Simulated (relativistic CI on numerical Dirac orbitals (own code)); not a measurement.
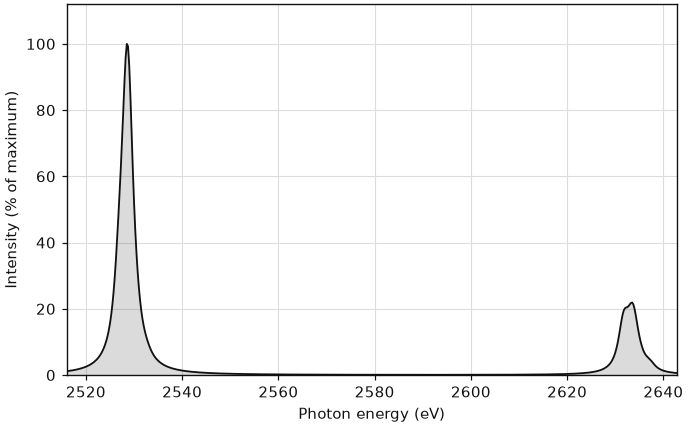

L₂,₃ X-ray absorption of Mo V (Mo⁴⁺), [Kr] 4d², in no crystal field (free ion). Multiplet model: relativistic Dirac–Coulomb–Breit theory, one configuration a step, Slater integrals scaled by 0.8, 10 K, Voigt broadening (Lorentzian 2.4 eV, Gaussian 0.5 eV full widths), computed with a radial Dirac CI code.

### What does the spectrum show?

The main maxima lie at 2528.6 eV (100) and 2633.4 eV (22), heights in % of the largest; the centroid is at 2552.0 eV. The lower edge holds 0.78 of the intensity (branching ratio, edges parted at 2582 eV), and the core spin-orbit splitting of the orbitals is 109 eV. The ground state has S = 0.99.

Limits of the model: free-ion energies, so absolute edge positions are off by a few eV from solids.
